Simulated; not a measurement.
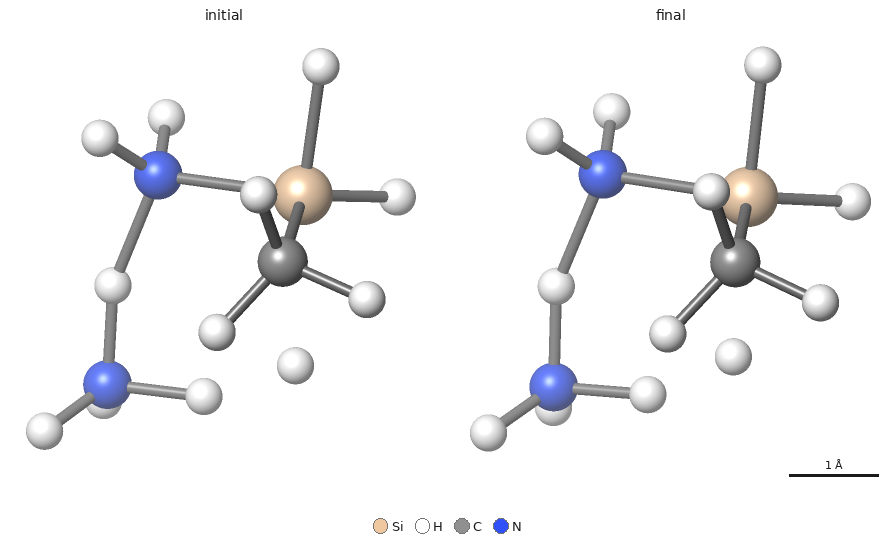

The structure of CH12N2Si before (left) and after (right) a saddle-point search, at one scale.

Style: ball-and-stick. Shown from a free direction.

All numbers below come from RKS PBE0-D4/def2-SVP.

Input
```yaml
crystal:
  periodic: [false, false, false]
  atoms:
    - {symbol: Si, position_ang: [-0.181600, 0.155400, -1.257000]}
    - {symbol: H, position_ang: [0.651000, -1.334000, -0.198500]}
    - {symbol: H, position_ang: [-0.791400, 1.200800, -2.174900]}
    - {symbol: H, position_ang: [-0.685300, -1.007900, -1.983900]}
    - {symbol: C, position_ang: [1.523200, 0.966000, -1.041700]}
    - {symbol: H, position_ang: [-0.856000, -0.338300, 1.304400]}
    - {symbol: N, position_ang: [-1.220700, 0.497300, 0.202100]}
    - {symbol: H, position_ang: [0.290200, -1.430500, 0.954500]}
    - {symbol: N, position_ang: [-0.333600, -1.158400, 1.919900]}
    - {symbol: H, position_ang: [1.934600, 0.857100, -0.043800]}
    - {symbol: H, position_ang: [1.501400, 2.023900, -1.288100]}
    - {symbol: H, position_ang: [2.214700, 0.492200, -1.728900]}
    - {symbol: H, position_ang: [-1.152700, 1.471700, 0.460600]}
    - {symbol: H, position_ang: [-2.187600, 0.326000, -0.030800]}
    - {symbol: H, position_ang: [0.236000, -0.815300, 2.681500]}
    - {symbol: H, position_ang: [-0.942000, -1.905900, 2.224900]}
basis:
  gaussian: {orbitals: def2-SVP}
hamiltonian: {xc: pbe0, dispersion: d4}
saddle:
  max_steps: 4
  mode_guess:
    - [-0.0870, 0.2349, -0.0194]
    - [0.0751, -0.2124, 0.3421]
    - [0.0213, 0.1105, -0.1209]
    - [0.0344, -0.0591, 0.1070]
    - [-0.0542, -0.0197, 0.0269]
    - [0.2928, -0.1405, 0.3852]
    - [-0.0336, 0.0755, -0.1827]
    - [-0.0998, -0.0380, -0.5913]
    - [0.0198, 0.0397, 0.0457]
    - [-0.0425, -0.0669, 0.0647]
    - [-0.0330, 0.0237, 0.0624]
    - [-0.0455, -0.0265, -0.0259]
    - [-0.0910, 0.0228, -0.1639]
    - [0.0257, -0.0097, 0.0165]
    - [0.0388, 0.0131, 0.0259]
    - [-0.0213, 0.0526, 0.0279]
```

Run as
```bash
dft run in.yaml --threads 8 --pin off --events-out ev --progress --plain --max-ram 19148MiB
```

**Describe what moved and what it gained.**

The relaxation stopped without meeting its thresholds, so the last structure isn't shown to be converged. The input was poor on purpose: too few steps. Over 3 geometry steps the energy falls by 11.2 kJ/mol. Largest force component: 0.67 eV/Å at the start, 0.35 eV/Å at the end. The largest move after the best rigid fit is that of H2, 0.15 Å. Largest moves by element: H 0.15 Å, C 0.07 Å, N 0.04 Å, Si 0.03 Å. Some distances before and after: Si1–H2 2.008 → 1.885 Å, Si1–H4 1.461 → 1.509 Å, H6–N7 1.430 → 1.466 Å, Si1–N7 1.824 → 1.850 Å. Bond angles that change, for instance: H4–Si1–C5 134.9° → 128.4°, C5–Si1–N7 109.9° → 113.7°, H4–Si1–N7 110.5° → 114.1°.

Cost: the run behind this (16 atoms in its input) lasted 9.5 s of wall time on 8 threads of Arm Neoverse V1. The host was shared with other jobs. The program was a development build.
